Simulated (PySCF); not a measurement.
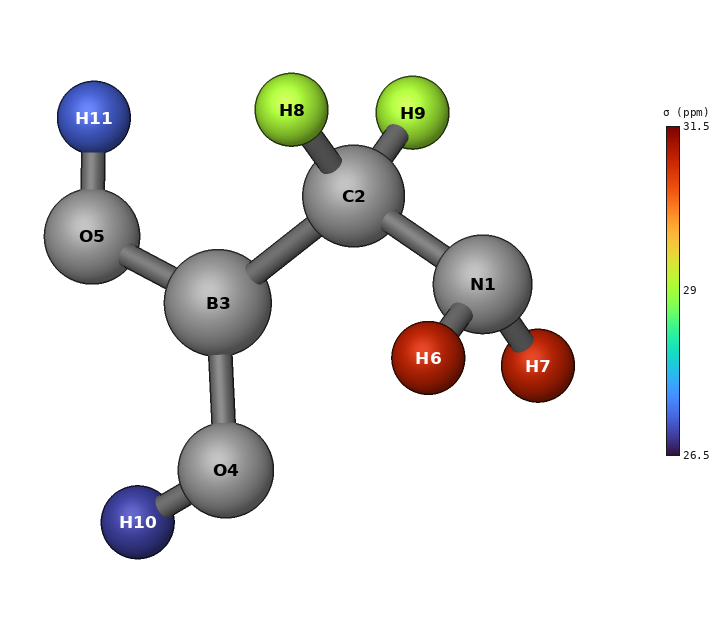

Atoms are coloured by their isotropic NMR shieldings (H only, the others grey). The geometry was computed by an optimisation with PBE0-D3(BJ)/def2-SVP. No frequency run is at hand to confirm it as a minimum. Method: GIAO PBE0/pcSseg-1 NMR shielding, non-relativistic, IEF-PCM dimethylsulfoxide (PySCF 2.14.0).

Give the isotropic NMR shieldings of the H atoms atom by atom.

```tsv
atom	σ (ppm)
H6	31.03
H7	31.03
H8	29.06
H9	29.06
H10	26.85
H11	27.06
```

Run time: the PBE0/pcSseg-1 NMR shielding run behind this (11 atoms in its input) took 16 s on one thread of Arm Neoverse N1, with a peak memory of 0.59 GiB. The host was shared with other jobs, which can slow a run.
